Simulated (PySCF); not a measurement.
Property calculation of BCl2

BCl2, multiplicity 2, SMILES Cl[B]Cl, computed with HF/def2-SVP, UHF (PySCF 2.14.0).

The geometry comes from this level: PBE0-D4/def2-TZVP.

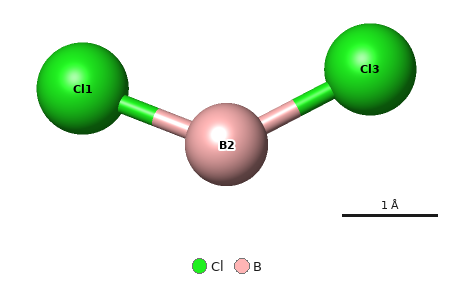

*The structure as given in the input (ball-and-stick view, seen at a tilt; atoms are numbered from 1 in the order of the input).*

Input file (input.py):
```python
from pyscf import gto

mol = gto.M(
    atom=[
    ('Cl', (0.371500, -1.525600, 0.030000)),
    ('B', (-0.463900, -0.050300, -0.256900)),
    ('Cl', (0.081500, 1.511100, 0.213700)),
],
    verbose=3,
    spin=1,
    basis='def2-svp',
    max_memory=40,
    charge=0,
)

hf = mol.UHF()
hf.max_cycle = 60
hf.direct_scf_tol = 1e-13
hf.conv_tol = 1e-08
hf.kernel()

e_final = hf.e_tot
print('Final energy', e_final)
dip = hf.dip_moment()
pop, q = hf.mulliken_pop()
quad = hf.quad_moment()
```

Command:
```bash
OMP_NUM_THREADS=1 python input.py
```

Output:
```
WARN: HOMO -0.0924575821224338 >= LUMO -0.0924575821224338

converged SCF energy = -943.394025400904  <S^2> = 0.75461274  2S+1 = 2.0046074
Final energy -943.3940254009043
Dipole moment(X, Y, Z, Debye): -0.01077, -0.00096, -0.00594
 ** Mulliken pop       alpha | beta **
pop of  0 Cl 1s        0.99973 | 0.99973
pop of  0 Cl 2s        0.99576 | 0.99568
pop of  0 Cl 3s        0.60761 | 0.60147
pop of  0 Cl 4s        0.35055 | 0.35893
pop of  0 Cl 2px       0.99084 | 0.99026
pop of  0 Cl 2py       0.98973 | 0.98976
pop of  0 Cl 2pz       0.99070 | 0.99065
pop of  0 Cl 3px       0.37290 | 0.34666
pop of  0 Cl 3py       0.33128 | 0.33224
pop of  0 Cl 3pz       0.36387 | 0.36083
pop of  0 Cl 4px       0.54266 | 0.53291
pop of  0 Cl 4py       0.44832 | 0.45851
pop of  0 Cl 4pz       0.56777 | 0.57158
pop of  0 Cl 3dxy      0.00529 | 0.00540
pop of  0 Cl 3dyz      0.00231 | 0.00207
pop of  0 Cl 3dz^2     0.00197 | 0.00186
pop of  0 Cl 3dxz      0.00082 | 0.00058
pop of  0 Cl 3dx2-y2    0.00482 | 0.00264
pop of  1 B 1s        0.99601 | 0.99493
pop of  1 B 2s        0.53796 | 0.31657
pop of  1 B 3s        0.18172 | 0.00198
pop of  1 B 2px       0.39457 | 0.08297
pop of  1 B 2py       0.29141 | 0.28221
pop of  1 B 2pz       0.17828 | 0.07190
pop of  1 B 3px       0.13020 | 0.04043
pop of  1 B 3py       0.01125 | 0.01507
pop of  1 B 3pz       0.08575 | 0.05046
pop of  1 B 3dxy      0.01911 | 0.02008
pop of  1 B 3dyz      0.01424 | 0.01391
pop of  1 B 3dz^2     0.00637 | 0.00622
pop of  1 B 3dxz      0.00328 | 0.00386
pop of  1 B 3dx2-y2    0.01599 | 0.01582
pop of  2 Cl 1s        0.99973 | 0.99973
pop of  2 Cl 2s        0.99576 | 0.99568
pop of  2 Cl 3s        0.60760 | 0.60147
pop of  2 Cl 4s        0.35056 | 0.35894
pop of  2 Cl 2px       0.99106 | 0.99055
pop of  2 Cl 2py       0.98959 | 0.98957
pop of  2 Cl 2pz       0.99063 | 0.99055
pop of  2 Cl 3px       0.38066 | 0.35752
pop of  2 Cl 3py       0.32621 | 0.32515
pop of  2 Cl 3pz       0.36117 | 0.35706
pop of  2 Cl 4px       0.56727 | 0.55805
pop of  2 Cl 4py       0.43228 | 0.44212
pop of  2 Cl 4pz       0.55923 | 0.56285
pop of  2 Cl 3dxy      0.00407 | 0.00369
pop of  2 Cl 3dyz      0.00317 | 0.00308
pop of  2 Cl 3dz^2     0.00181 | 0.00158
pop of  2 Cl 3dxz      0.00063 | 0.00044
pop of  2 Cl 3dx2-y2    0.00552 | 0.00376
In total            20.00000 | 19.00000
 ** Mulliken atomic charges   ( Nelec_alpha | Nelec_beta ) **
charge of  0Cl =     -0.10869  (     8.56692      8.54177 )
charge of  1B =      0.21743  (     2.86614      1.91643 )
charge of  2Cl =     -0.10874  (     8.56695      8.54180 )
Traceless quadrupole moment (Debye*A):
```

Key numbers:

| quantity | value |
| --- | --- |
| outcome | converged |
| total energy | −943.394025 hartree |
| basis functions | 50 |
| ⟨S²⟩ | 0.755 |
| dipole moment | 0.01 D |
| hardware | 1 thread of Arm Neoverse V2, 24 GiB of memory available, shared host |
| wall time | 1.3 s |
| peak memory | 0.12 GiB |
